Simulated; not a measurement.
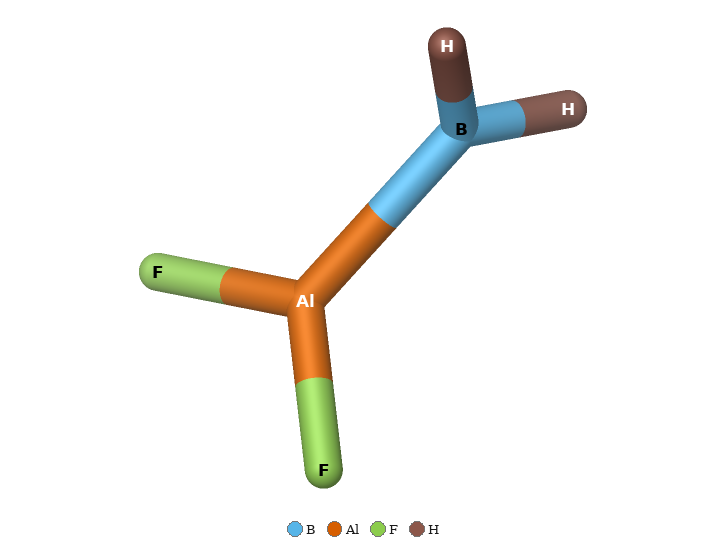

A stick model of a molecule. Every bond is drawn as one stick, whatever its order.

Question: Give the formula.

Answer: AlBF2H2, 6 atoms: 1 aluminium, 1 boron, 2 fluorine and 2 hydrogen.

Question: Give the symmetry (Schoenflies symbol).

Answer: C2v.

Question: Name some functional groups or characteristic bonds that it holds.

Answer: Among them: B–H bond.

Question: How many atoms are distinct by symmetry?

Answer: 4: 1 B, 1 Al, 2 F, 2 H.

More results for the same structure follow; atom numbers are the same in all pictures, views and colours differ. The geometry was computed by an optimisation with PBE0-D4/def2-TZVP. No frequency run is at hand to confirm it as a minimum.

## Geometry

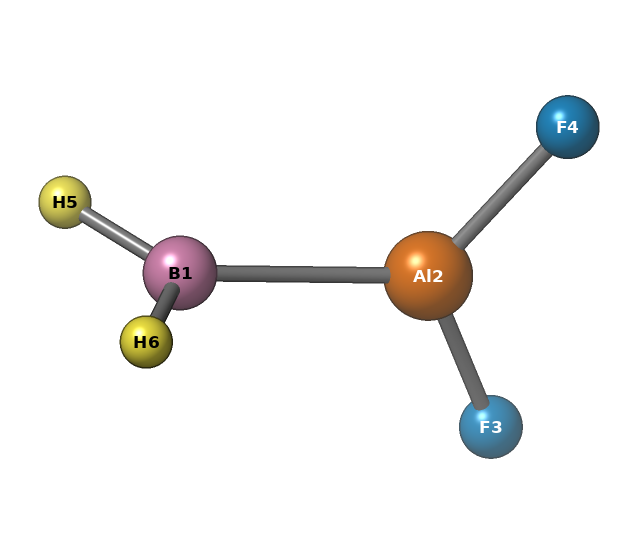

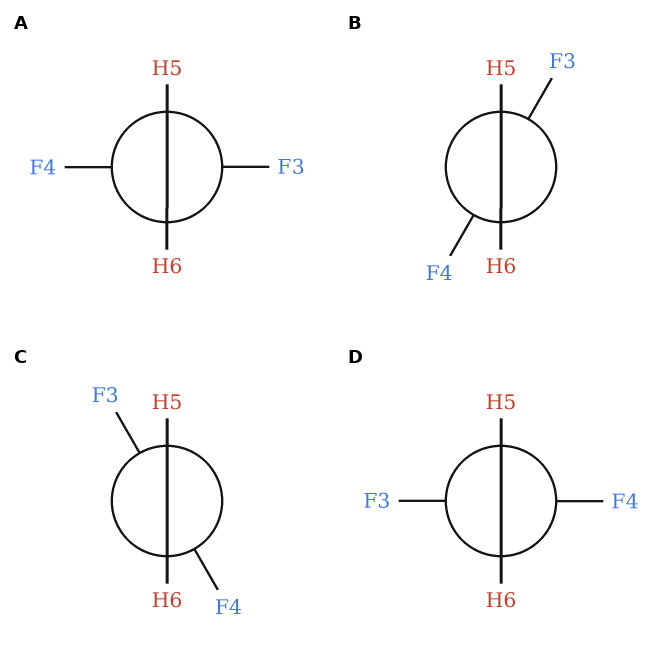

Distant atoms are faded towards the background colour. Bonds that would overlap in a projection are set slightly apart. No frequency run is at hand to confirm it as a minimum.

Question: Which Newman projection shows the view along B1–Al2, with B1 in front?

Answer: D. The torsion angle H5–B1–Al2–F3 is −90°, about perpendicular.

## Dipole moment

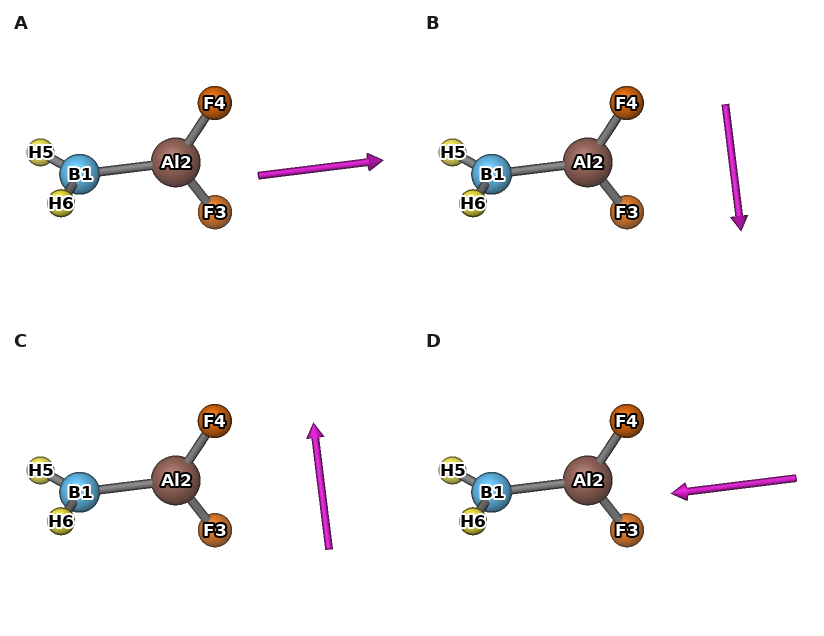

The same molecule four times, each with an arrow. No frequency run is at hand to confirm it as a minimum. Level of theory: RKS PBE0-D4/def2-TZVP.

Question: Which arrow points along the dipole moment, from the negative to the positive end?

Answer: D. The dipole moment is 2.06 D; it points from the side of F3, F4 to the side of H5, H6 (the outermost atoms at the two ends).

## Charges

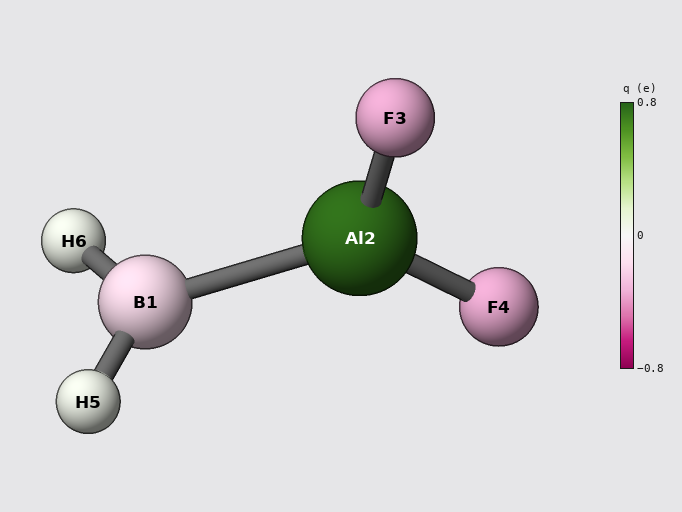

Atoms are coloured by their Mulliken charges. No frequency run is at hand to confirm it as a minimum. Level of theory: RKS PBE0-D4/def2-TZVP.

Give the Mulliken charges atom by atom.

| atom | value (e) |
| --- | --- |
| B1 | −0.17 |
| Al2 | 0.76 |
| F3 | −0.34 |
| F4 | −0.34 |
| H5 | 0.05 |
| H6 | 0.05 |

## Electronic properties

No frequency run is at hand to confirm it as a minimum. Method: RKS PBE0-D4/def2-TZVPP.

Question: Estimate the HOMO–LUMO gap.

Answer: 5.76 eV.

Question: Give the HOMO energy (Kohn–Sham orbital) at this level.

Answer: −8.67 eV.

Mulliken values depend strongly on the basis set and can even reverse the polarity of a bond.

Wall times with 6 atoms in the input: PBE0-D4/def2-TZVPP, 2.8 s; PBE0-D4/def2-TZVP relaxation, 54 s. They ran on 2 threads of Intel Xeon Platinum 8259CL. Launch command: `dft run in.yaml --threads 2 --pin off --events-out ev --progress --plain --max-ram 4352MiB`. This isn't a like-for-like benchmark. The hosts were shared, and the program was a development build.
